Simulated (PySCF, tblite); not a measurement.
# C₄H₁₆GeN₂Si: geometry, infrared bands and NMR shifts

What infrared bands and NMR shifts should C₄H₁₆GeN₂Si (`C[N]([GeH3])N(C)[SiH](C)C`) show?

Computed with tblite 0.8.0 and PySCF 2.14.0, with density-fitted response routines of our own, on a single molecule in the gas phase. Atoms are numbered from 0 throughout.

### Step 1. The molecule as given

24 atoms, charge 0, multiplicity 1; geometry from: force field or distance geometry start.

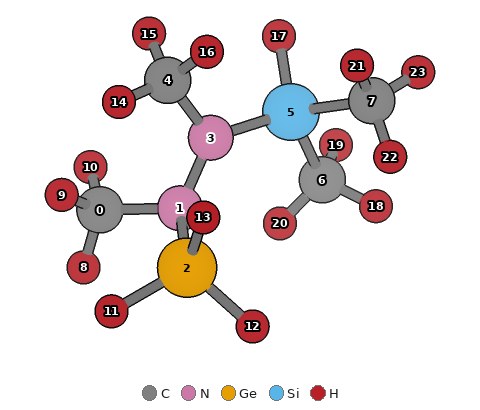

As it starts; carbon grey, nitrogen pink, germanium amber, silicon blue, hydrogen red, atoms numbered.

### Step 2. Optimising the geometry with GFN2-xTB

The job: settings as JSON, then the geometry in Å.

```
{"job": {"kind": "relax", "xc": "GFN2-xTB", "basis": "xTB"}, "charge": 0, "multiplicity": 1}
C      1.699900    -1.664100     0.565900
N      0.959400    -0.735800    -0.288500
Ge     2.224500     0.153400    -1.336100
N      0.122800     0.115400     0.359000
C      0.571400     0.753000     1.548800
Si    -1.559200     0.146200    -0.037700
C     -2.152000    -1.173500    -1.191400
C     -1.924200     1.808000    -0.837700
H      2.130700    -2.503900    -0.031800
H      2.523100    -1.148800     1.096300
H      1.005600    -2.099700     1.336700
H      3.596200    -0.535700    -1.173600
H      1.781300     0.045800    -2.824100
H      2.346200     1.642000    -0.920100
H      1.671800     0.736400     1.702100
H      0.031600     0.387000     2.461400
H      0.294600     1.839700     1.469000
H     -2.362700     0.096400     1.202200
H     -2.375100    -0.667200    -2.156800
H     -3.101000    -1.559000    -0.767000
H     -1.435400    -1.985900    -1.335200
H     -1.531600     2.649900    -0.275300
H     -1.477700     1.865600    -1.852400
H     -3.052100     1.854600    -0.872800
```

Run with:

```bash
$ OMP_NUM_THREADS=1 python probes_run.py task.json out
```

The driver reads the jobs from task.json and runs them one after another.

Output:

```text
step      E/eV     max force
  0    -712.28402    2.383
  1    -712.52936    0.791
  2    -712.61366    0.531
  3    -712.65988    0.484
  4    -712.70056    0.440
  5    -712.72346    0.349
  6    -712.74381    0.308
  7    -712.76501    0.320
  8    -712.78549    0.300
  9    -712.79946    0.277
 10    -712.80758    0.174
 11    -712.81367    0.202
 12    -712.82022    0.189
 13    -712.82619    0.222
 14    -712.83127    0.181
 15    -712.83665    0.159
 16    -712.84355    0.211
 17    -712.85165    0.219
 18    -712.85933    0.223
 19    -712.86517    0.144
 20    -712.87012    0.176
 21    -712.87621    0.204
 22    -712.88341    0.208
 23    -712.89044    0.192
 24    -712.89685    0.204
 25    -712.90284    0.218
 26    -712.90903    0.186
 27    -712.91634    0.184
 28    -712.92410    0.176
 29    -712.93082    0.174
 30    -712.93643    0.182
 31    -712.94191    0.172
 32    -712.94692    0.137
 33    -712.95119    0.131
 34    -712.95502    0.154
 35    -712.95895    0.212
 36    -712.96294    0.149
 37    -712.96671    0.097
 38    -712.96823    0.082
 39    -712.97069    0.099
 40    -712.97213    0.095
 41    -712.97359    0.083
 42    -712.97523    0.082
 43    -712.97753    0.104
 44    -712.98018    0.118
 45    -712.98268    0.127
 46    -712.98462    0.099
 47    -712.98607    0.080
 48    -712.98738    0.070
 49    -712.98851    0.065
 50    -712.98958    0.074
 51    -712.99103    0.080
 52    -712.99326    0.120
 53    -712.99625    0.128
 54    -712.99921    0.121
 55    -713.00127    0.104
 56    -713.00285    0.084
 57    -713.00454    0.100
 58    -713.00651    0.100
 59    -713.00875    0.102
 60    -713.01112    0.104
 61    -713.01364    0.110
 62    -713.01601    0.131
 63    -713.01604    0.157
 64    -713.01940    0.107
 65    -713.02074    0.096
 66    -713.02365    0.120
 67    -713.02526    0.130
 68    -713.02813    0.131
 69    -713.03023    0.124
 70    -713.03215    0.104
 71    -713.03353    0.088
 72    -713.03524    0.095
 73    -713.03719    0.089
 74    -713.03903    0.091
 75    -713.04047    0.084
 76    -713.04198    0.086
 77    -713.04365    0.095
 78    -713.04520    0.079
 79    -713.04632    0.115
 80    -713.04747    0.077
 81    -713.04874    0.074
 82    -713.04997    0.079
 83    -713.05116    0.074
 84    -713.05210    0.067
 85    -713.05306    0.061
 86    -713.05407    0.060
 87    -713.05491    0.065
 88    -713.05578    0.062
 89    -713.05675    0.071
 90    -713.05781    0.066
 91    -713.05886    0.070
 92    -713.05986    0.086
 93    -713.06077    0.081
 94    -713.06173    0.064
 95    -713.06269    0.060
 96    -713.06346    0.076
 97    -713.06401    0.051
 98    -713.06450    0.044
 99    -713.06514    0.056
100    -713.06597    0.075
101    -713.06685    0.080
102    -713.06748    0.048
103    -713.06787    0.034
104    -713.06818    0.040
105    -713.06852    0.059
106    -713.06894    0.061
107    -713.06945    0.047
108    -713.07006    0.057
109    -713.07083    0.065
110    -713.07198    0.100
111    -713.07366    0.108
112    -713.07565    0.088
113    -713.07739    0.089
114    -713.07874    0.084
115    -713.08020    0.108
116    -713.08239    0.123
117    -713.08533    0.126
118    -713.08801    0.113
119    -713.08974    0.074
120    -713.09107    0.097
121    -713.09244    0.090
122    -713.09392    0.071
123    -713.09517    0.062
124    -713.09602    0.096
125    -713.09708    0.080
126    -713.09845    0.081
127    -713.10162    0.103
128    -713.10305    0.090
129    -713.10457    0.098
130    -713.10576    0.093
131    -713.10707    0.118
132    -713.10884    0.114
133    -713.11074    0.101
134    -713.11283    0.107
135    -713.11328    0.256
136    -713.11748    0.183
137    -713.12079    0.132
138    -713.12707    0.144
139    -713.13175    0.142
140    -713.13592    0.125
141    -713.13894    0.099
142    -713.14110    0.104
143    -713.14288    0.116
144    -713.14488    0.129
145    -713.14703    0.089
146    -713.14952    0.094
147    -713.15121    0.094
148    -713.15480    0.086
149    -713.15714    0.088
150    -713.15963    0.088
151    -713.16159    0.091
152    -713.16337    0.099
153    -713.16464    0.074
154    -713.16550    0.062
155    -713.16624    0.056
156    -713.16700    0.054
157    -713.16762    0.054
158    -713.16817    0.061
159    -713.16879    0.049
160    -713.16946    0.038
161    -713.17012    0.039
162    -713.17069    0.036
163    -713.17121    0.038
164    -713.17177    0.043
165    -713.17239    0.044
166    -713.17309    0.058
167    -713.17379    0.063
168    -713.17455    0.054
169    -713.17540    0.063
170    -713.17637    0.076
171    -713.17729    0.068
172    -713.17819    0.056
173    -713.17888    0.046
174    -713.17951    0.045
175    -713.17994    0.036
176    -713.18029    0.028
177    -713.18050    0.026
178    -713.18065    0.029
179    -713.18079    0.025
180    -713.18093    0.028
181    -713.18110    0.030
182    -713.18126    0.028
183    -713.18139    0.028
184    -713.18150    0.024
185    -713.18162    0.022
186    -713.18173    0.021
187    -713.18182    0.022
188    -713.18190    0.019
189    -713.18196    0.016
190    -713.18204    0.017
191    -713.18211    0.017
192    -713.18218    0.013
193    -713.18222    0.012
194    -713.18226    0.010
195    -713.18229    0.010
```

Step by step: (not every step is listed)

| step | energy from step 0 (eV) | largest force (eV/Å) |
| --- | --- | --- |
| 0 | 0.0000 | 2.3829 |
| 1 | -0.2453 | 0.7907 |
| 2 | -0.3296 | 0.5310 |
| 3 | -0.3759 | 0.4835 |
| 4 | -0.4165 | 0.4400 |
| 5 | -0.4394 | 0.3490 |
| 6 | -0.4598 | 0.3079 |
| 7 | -0.4810 | 0.3198 |
| 8 | -0.5015 | 0.2997 |
| 26 | -0.6250 | 0.1860 |
| 44 | -0.6962 | 0.1178 |
| 62 | -0.7320 | 0.1309 |
| 80 | -0.7634 | 0.0773 |
| 98 | -0.7805 | 0.0444 |
| 116 | -0.7984 | 0.1234 |
| 134 | -0.8288 | 0.1065 |
| 152 | -0.8793 | 0.0992 |
| 170 | -0.8923 | 0.0763 |
| 188 | -0.8979 | 0.0189 |
| 190 | -0.8980 | 0.0171 |
| 191 | -0.8981 | 0.0173 |
| 192 | -0.8982 | 0.0132 |
| 193 | -0.8982 | 0.0118 |
| 194 | -0.8982 | 0.0103 |
| 195 | -0.8983 | 0.0099 |

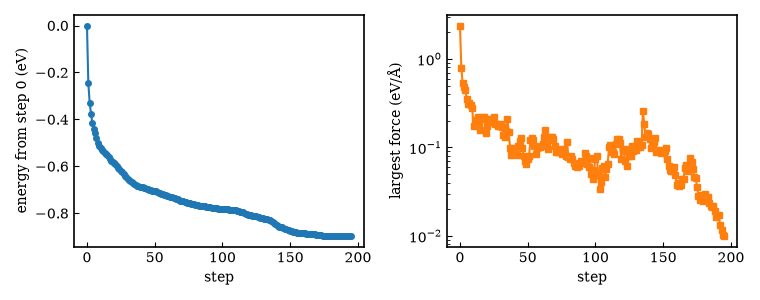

Energy and largest force along the relaxation.

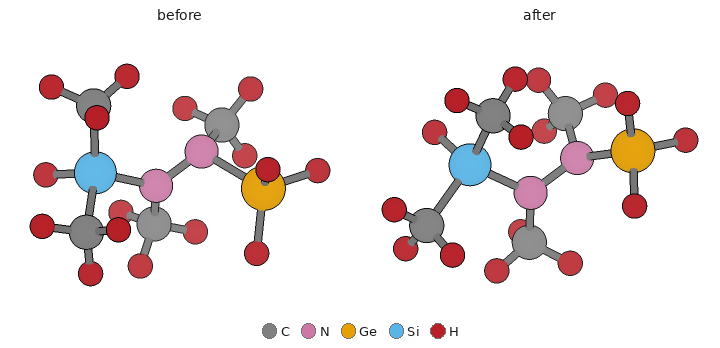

Before and after, at one scale.

Close pairs (by a distance rule), those that changed most:

| bond | before (Å) | after (Å) | change (Å) |
| --- | --- | --- | --- |
| Ge2–H13 | 1.550 | 1.490 | -0.060 |
| N1–N3 | 1.358 | 1.415 | +0.057 |
| N1–Ge2 | 1.868 | 1.817 | -0.051 |
| Si5–C6 | 1.850 | 1.898 | +0.048 |
| Ge2–H12 | 1.556 | 1.511 | -0.046 |
| C7–H23 | 1.129 | 1.084 | -0.045 |
| Ge2–H11 | 1.544 | 1.501 | -0.043 |
| C4–H16 | 1.124 | 1.086 | -0.039 |

The final coordinates are the input of the step that follows.

### Step 3. Harmonic vibrations with GFN2-xTB

The job: settings as JSON, then the geometry in Å.

```
{"job": {"kind": "ir", "xc": "GFN2-xTB", "basis": "xTB"}, "charge": 0, "multiplicity": 1}
C      1.197062    -1.726499     0.828014
N      1.323621    -0.517308     0.048044
Ge     2.139427    -0.523837    -1.575562
N      0.320865     0.453489     0.280408
C      0.747221     1.404068     1.285701
Si    -1.349966     0.092123     0.009409
C     -1.467875    -0.770783    -1.676886
C     -2.299044     1.734244    -0.009025
H      2.113717    -2.304442     0.706385
H      1.075004    -1.476867     1.883911
H      0.346398    -2.346928     0.522643
H      3.520135    -1.054660    -1.323758
H      1.523575    -1.374237    -2.661468
H      2.158637     0.903410    -2.004231
H      1.717147     1.812297     0.993594
H      0.849610     0.944984     2.275011
H      0.020548     2.208228     1.345592
H     -1.953048    -0.793866     1.035889
H     -0.988029    -0.182552    -2.455090
H     -2.503188    -0.920120    -1.965168
H     -0.990616    -1.746315    -1.658871
H     -2.427475     2.133333     0.991335
H     -1.796203     2.485868    -0.609157
H     -3.289258     1.586135    -0.425698
```

Output:

```text
mode    cm-1     km/mol
  1      48.4      0.01
  2      58.7      0.06
  3     118.8      0.27
  4     123.2      0.17
  5     130.6      1.40
  6     137.6      1.01
  7     157.6      0.57
  8     161.0      0.88
  9     167.8      1.59
 10     190.2      1.16
 11     207.2      1.20
 12     210.5      2.68
 13     229.1      8.22
 14     298.4      1.70
 15     335.0     34.78
 16     399.8     10.44
 17     522.1     77.06
 18     533.9     30.70
 19     576.2     86.20
 20     639.6     66.56
 21     665.9     92.90
 22     678.0     44.00
 23     735.8     57.33
 24     756.0    284.16
 25     763.2      6.86
 26     795.7      3.82
 27     805.9    144.05
 28     833.6    125.11
 29     846.0    183.14
 30     857.0    319.77
 31     867.9    130.58
 32     983.7     46.43
 33    1070.8     29.72
 34    1090.5     10.44
 35    1106.7      4.98
 36    1151.1      8.79
 37    1173.1      9.67
 38    1234.5     44.59
 39    1370.4     14.72
 40    1374.9      9.39
 41    1401.6      0.11
 42    1407.5      0.56
 43    1468.0      4.42
 44    1472.6      4.70
 45    1482.5      1.00
 46    1491.6      0.15
 47    1492.6      0.92
 48    1497.9      1.14
 49    1503.3      4.38
 50    1504.8      0.67
 51    1890.2    281.02
 52    1985.7    415.38
 53    2077.8    203.42
 54    2085.6    560.97
 55    2891.5     66.42
 56    2910.4     61.26
 57    2968.5     47.54
 58    2970.1     50.18
 59    2984.4     36.59
 60    3020.6     26.81
 61    3032.4     37.18
 62    3044.3     27.17
 63    3048.3     16.83
 64    3049.3     29.48
 65    3052.3     44.14
 66    3058.9     35.84
```

Which atoms move in the most intense modes:

| cm⁻¹ | km/mol | atoms |
| --- | --- | --- |
| 756 | 284.2 | H13 42 %, H11 41 %, H12 11 % |
| 806 | 144.1 | H13 52 %, H11 22 %, H12 21 % |
| 846 | 183.1 | Si5 25 %, H21 22 %, H20 14 %, C7 10 % |
| 857 | 319.8 | H12 29 %, H11 21 % |
| 1890 | 281.0 | H12 90 % |
| 1986 | 415.4 | H11 82 % |
| 2078 | 203.4 | H17 77 %, H13 18 % |
| 2086 | 561.0 | H13 68 %, H17 20 % |

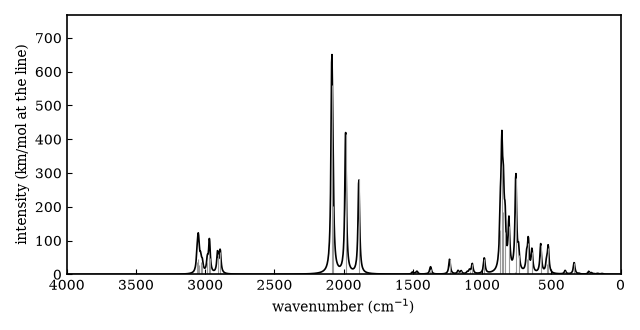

The infrared spectrum from these modes, unscaled. Lines are broadened to a width of 14 cm⁻¹ (Lorentzian).

### Step 4. NMR shieldings: PBE0/pcSseg-1

Same as in step 3 but for these lines:

```diff
@@ -1,2 +1,2 @@
-{"job": {"kind": "ir", "xc": "GFN2-xTB", "basis": "xTB"}, "charge": 0, "multiplicity": 1}
+{"job": {"kind": "nmr", "xc": "PBE0", "basis": "pcSseg-1"}, "charge": 0, "multiplicity": 1}
 C      1.197062    -1.726499     0.828014
```

Level: GIAO PBE0/pcSseg-1 NMR shielding, non-relativistic, gas phase.

Output:

```text
coarse grid: 84344 points
cycle   1  E = -2636.9648344581  dE = -8.947e-02  |g| = 9.624e-01  |ddm| = 4.351e+00
cycle   2  E = -2636.9363086278  dE =  2.853e-02  |g| = 9.805e-01  |ddm| = 1.190e+00
cycle   3  E = -2637.0606499042  dE = -1.243e-01  |g| = 1.244e-01  |ddm| = 7.585e-01
cycle   4  E = -2637.0628324837  dE = -2.183e-03  |g| = 6.711e-02  |ddm| = 1.721e-01
cycle   5  E = -2637.0637952769  dE = -9.628e-04  |g| = 6.497e-03  |ddm| = 7.212e-02
cycle   6  E = -2637.0638047620  dE = -9.485e-06  |g| = 1.607e-03  |ddm| = 8.807e-03
final grid: 177736 points
cycle   7  E = -2637.0638555123  dE =  1.004e-07  |g| = 2.108e-03  |ddm| = 4.711e-03
cycle   8  E = -2637.0638543992  dE =  1.113e-06  |g| = 3.176e-03  |ddm| = 4.718e-03
cycle   9  E = -2637.0638564672  dE = -2.068e-06  |g| = 2.241e-04  |ddm| = 2.729e-03
cycle  10  E = -2637.0638564789  dE = -1.168e-08  |g| = 3.576e-05  |ddm| = 2.468e-04
cycle  11  E = -2637.0638564791  dE = -1.846e-10  |g| = 6.464e-06  |ddm| = 2.815e-05
converged SCF energy = -2637.0638564791

GIAO shielding tensors (ppm)
atom      isotropic    diamagn.    paramagn.     s11        s22        s33       span
  0 C      148.280     245.898     -97.618    127.475    134.013    183.353     55.878
  1 N      197.400     327.699    -130.299    140.620    154.353    297.227    156.607
  2 Ge    1449.490    2757.536   -1308.046   1324.976   1355.686   1667.808    342.832
  3 N      181.511     327.244    -145.733    133.924    146.384    264.224    130.300
  4 C      148.568     246.009     -97.440    119.556    140.543    185.606     66.049
  5 Si     361.409     883.762    -522.353    308.284    368.229    407.713     99.429
  6 C      187.015     257.218     -70.204    179.902    188.282    192.860     12.958
  7 C      189.019     255.806     -66.786    181.856    191.945    193.256     11.399
  8 H       29.203      30.269      -1.067     24.050     27.117     36.440     12.390
  9 H       28.617      30.997      -2.379     23.898     26.798     35.156     11.258
 10 H       28.815      31.593      -2.777     23.682     28.012     34.752     11.070
 11 H       27.278      29.877      -2.599     19.815     22.663     39.357     19.542
 12 H       26.929      30.303      -3.374     19.486     24.162     37.139     17.653
 13 H       27.420      31.003      -3.583     21.000     23.825     37.436     16.437
 14 H       29.129      31.484      -2.356     24.351     27.901     35.133     10.783
 15 H       28.715      31.165      -2.449     24.039     26.664     35.443     11.405
 16 H       29.322      32.537      -3.215     23.291     29.640     35.034     11.743
 17 H       26.438      31.806      -5.368     23.124     24.888     31.302      8.178
 18 H       31.565      34.116      -2.551     27.451     30.445     36.798      9.346
 19 H       31.720      30.913       0.807     26.887     28.600     39.674     12.787
 20 H       31.224      34.034      -2.811     26.647     30.538     36.486      9.838
 21 H       31.519      31.719      -0.200     26.729     29.357     38.470     11.741
 22 H       31.631      32.928      -1.296     27.453     29.969     37.472     10.019
 23 H       31.800      30.145       1.656     26.817     29.145     39.438     12.621
```

Wall time 62 s (1 thread of Arm Neoverse V2, shared host); peak memory 1.1 GiB.

Shifts follow as δ = σ(reference) − σ, with reference shieldings (ppm) from runs at the same level and on the same kind of geometry: 1H TMS 31.72, 13C TMS 186.9, 29Si TMS 349.2, 15N NH3 267.7, 73Ge GeMe4 1331. The references are single molecules in the gas phase, so shifts against H2O, NH3, PH3, H3PO4 or CFCl3 are not on the usual liquid scales and can be off by tens of ppm. Atoms listed in one row are averaged.

| atoms | environment | σ (ppm) | δ (ppm) |
| --- | --- | --- | --- |
| C0 | methyl carbon bonded to N | 148.3 | 38.6 |
| C4 | methyl carbon bonded to N | 148.6 | 38.4 |
| C6, C7 | methyl carbon bonded to Si | 188.0 | -1.1 |
| H17 | hydrogen on a silicon bonded to 2 C, N | 26.44 | 5.28 |
| H11, H12, H13 | hydrogen on a germanium bonded to N | 27.21 | 4.51 |
| H8, H9, H10 | hydrogen on a methyl carbon bonded to N | 28.88 | 2.84 |
| H14, H15, H16 | hydrogen on a methyl carbon bonded to N | 29.06 | 2.66 |
| H18, H19, H20, H21, H22, H23 | hydrogen on a methyl carbon bonded to Si | 31.58 | 0.14 |
| N3 | nitrogen bonded to C, N, Si | 181.5 | 86.2 |
| N1 | nitrogen bonded to C, Ge, N | 197.4 | 70.3 |
| Ge2 | germanium bonded to N, 3 H | 1449 | -119 |
| Si5 | silicon bonded to 2 C, N, H | 361.4 | -12.3 |

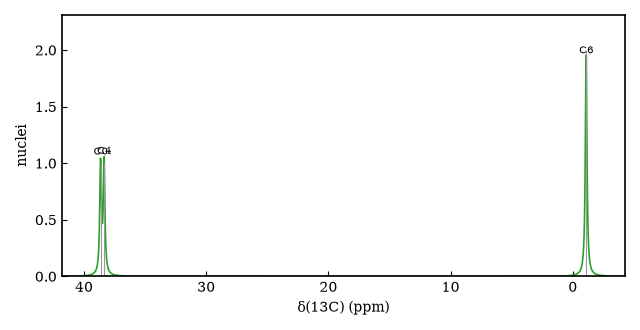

13C lines at the computed shifts, without couplings. Lines are broadened to a width of 0.16 ppm (Lorentzian).

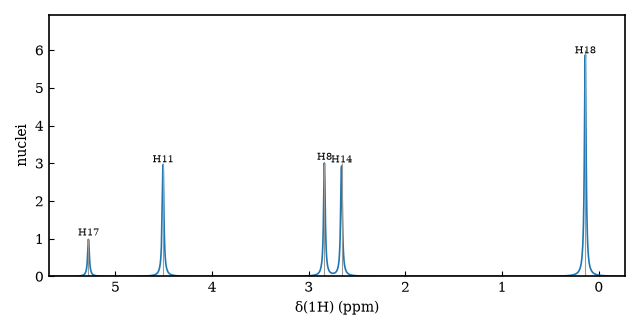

1H lines at the computed shifts, without couplings. Lines are broadened to a width of 0.02 ppm (Lorentzian).

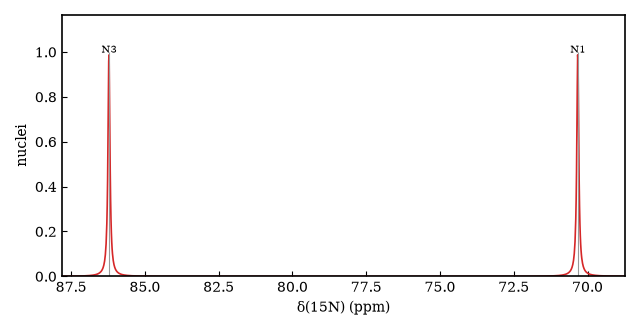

15N lines at the computed shifts, without couplings. Lines are broadened to a width of 0.08 ppm (Lorentzian).

Charges from the same density, by scheme (e):

| atoms | Mulliken | IAO | Hirshfeld | ESP fit |
| --- | --- | --- | --- | --- |
| C0 | -0.04 | -0.30 | -0.08 | -0.41 |
| N1 | -0.70 | -0.39 | -0.13 | -0.11 |
| Ge2 | 0.48 | 0.61 | 0.34 | 0.31 |
| N3 | -0.59 | -0.43 | -0.14 | -0.28 |
| C4 | -0.03 | -0.29 | -0.08 | -0.49 |
| Si5 | 0.89 | 1.02 | 0.39 | 0.99 |
| C6, C7 | -0.65 | -0.72 | -0.22 | -0.80 |

IAO charges:

C0 -0.30; N1 -0.39; Ge2 0.61; N3 -0.43; C4 -0.29; Si5 1.02; C6 -0.72; C7 -0.73; H8 0.14; H9 0.14; H10 0.11; H11 -0.11; H12 -0.12; H13 -0.09; H14 0.14; H15 0.12; H16 0.14; H17 -0.17; H18 0.15; H19 0.16; H20 0.15; H21 0.15; H22 0.16; H23 0.16

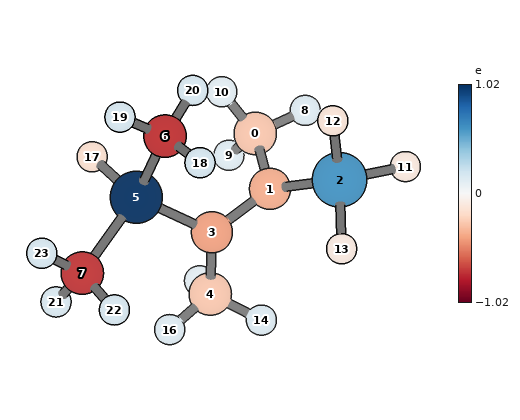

IAO charges, as colours on the atoms.

Mayer bond orders: C0–N1 0.95, N1–Ge2 0.81, N1–N3 0.95, N3–C4 0.94, N3–Si5 0.92, Si5–C6 0.95, Si5–C7 0.94.

Orbitals, density, ELF and potential are computed afterwards from the orbital file.

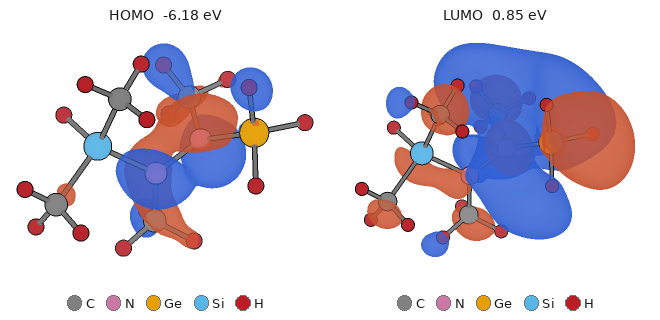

PBE0/pcSseg-1 orbitals near the gap, drawn at the value that encloses 70 % of each; the two colours are the two signs.

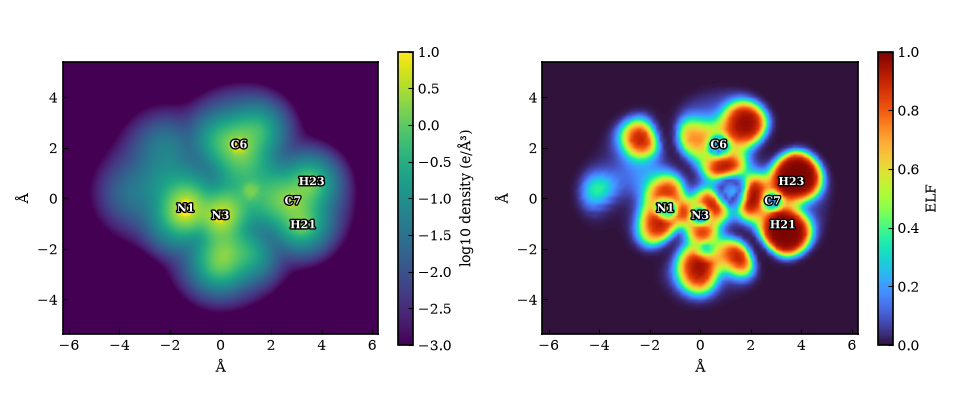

Density (left) and ELF (right) in a plane through or near 6 of the atoms.

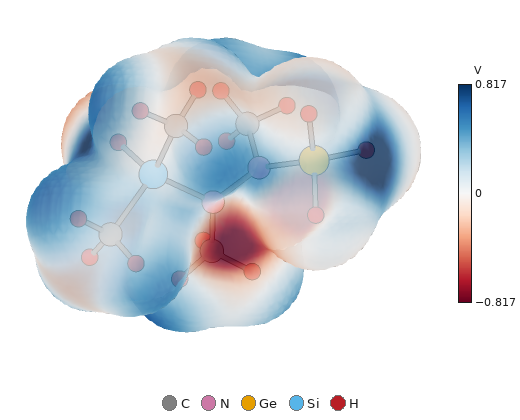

The potential that a unit positive charge feels on the 0.002 e/bohr³ surface, from -0.79 V near N1 to 0.82 V near H8.

### Step 5. Results

| quantity | value |
| --- | --- |
| strongest single infrared mode (GFN2-xTB) | 2086 cm⁻¹, 561 km/mol |
| zero-point energy (GFN2-xTB) | 118.9 kcal/mol |
| 13C shifts against TMS (PBE0/pcSseg-1, means over atoms taken as alike) | 38.6, 38.4, -1.1 ppm |
| 1H shifts against TMS (PBE0/pcSseg-1, means over atoms taken as alike) | 5.28, 4.51, 2.84, 2.66, 0.14 ppm |
| 15N shifts against NH3 (PBE0/pcSseg-1) | 86.2, 70.3 ppm |
| 73Ge shifts against GeMe4 (PBE0/pcSseg-1) | -119 ppm |
| 29Si shifts against TMS (PBE0/pcSseg-1) | -12.3 ppm |
| surface potential, least and greatest | -0.79 V and 0.82 V |

**Reading.** Over 195 steps the energy fell by 0.898 eV; of the close pairs, Ge2–H13 changed most, 1.550 to 1.490 Å. No mode is imaginary among the 66: a minimum at this level. The strongest single mode, at 2086 cm⁻¹, moves mainly H13. GFN2-xTB is a fitted tight-binding method: band positions and strengths are rough. Its intensities can rank the bands wrongly. At PBE0/pcSseg-1: The largest span, 343 ppm, is at Ge2, where the paramagnetic term is -1308 ppm. Spin-orbit coupling is left out, which matters for shieldings and couplings at and beside the heavy atoms.
